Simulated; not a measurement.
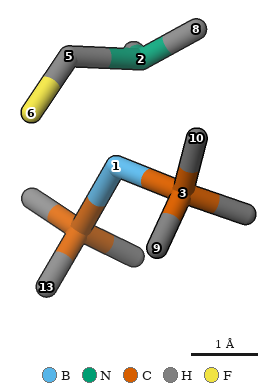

C2H9BFN (coarse preliminary run), before the relaxation. Style: stick. Shown from a free direction.

The reaction that was planned forms B1–F6, N2–H5 and breaks B1–N2, H5–F6 (atoms numbered from 1 in input order).

All numbers below come from RKS PBE0-D4/def2-SVP, partitioned rational-function steps on a Bofill-updated Hessian.

```xyz
14

B    -0.1845    0.0375    0.0983
N     1.4875   -0.4874    0.5166
C    -0.9824   -1.0968   -0.6470
C    -0.2416    1.5671   -0.2691
H     0.7208   -0.4299    1.6087
F    -0.4377   -0.1249    1.7534
H     2.2252    0.2043    0.4178
H     1.7819   -1.4018    0.1857
H    -2.0640   -0.8804   -0.6507
H    -0.8433   -2.0900   -0.1890
H    -0.6634   -1.1606   -1.7022
H     0.1135    1.7288   -1.3013
H    -1.2784    1.9400   -0.2239
H     0.3665    2.1943    0.4026
```

Q: What does the optimiser find from here?

A: The atom that moves furthest after the best rigid fit is B1 (0.17 Å). By element the largest moves are B 0.17 Å, N 0.14 Å, H 0.12 Å, F 0.09 Å, C 0.06 Å. Near-neighbour distances that change, for instance: B1–N2 1.802 → 1.527 Å, B1–F6 1.682 → 1.849 Å, H5–F6 1.207 → 1.098 Å, B1–H5 1.822 → 1.735 Å. Bond angles that change, for instance: C3–B1–C4 124.8° → 122.3°. The run took of the order of 90 core-seconds on a shared host.

The structure at the end:

```xyz
14

B    -0.0323    0.0025    0.0429
N     1.3592   -0.4461    0.4838
C    -0.9271   -1.0999   -0.6487
C    -0.1927    1.5413   -0.2754
H     0.6136   -0.3962    1.6029
F    -0.4268   -0.1415    1.8433
H     2.1132    0.2308    0.4157
H     1.6685   -1.3680    0.1908
H    -1.9989   -0.8647   -0.5593
H    -0.7700   -2.1110   -0.2399
H    -0.6974   -1.1384   -1.7285
H     0.1001    1.7339   -1.3230
H    -1.2380    1.8703   -0.1710
H     0.4286    2.1870    0.3663
```

The end point in the same view:

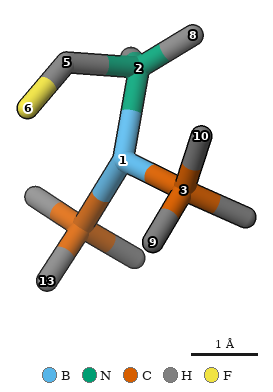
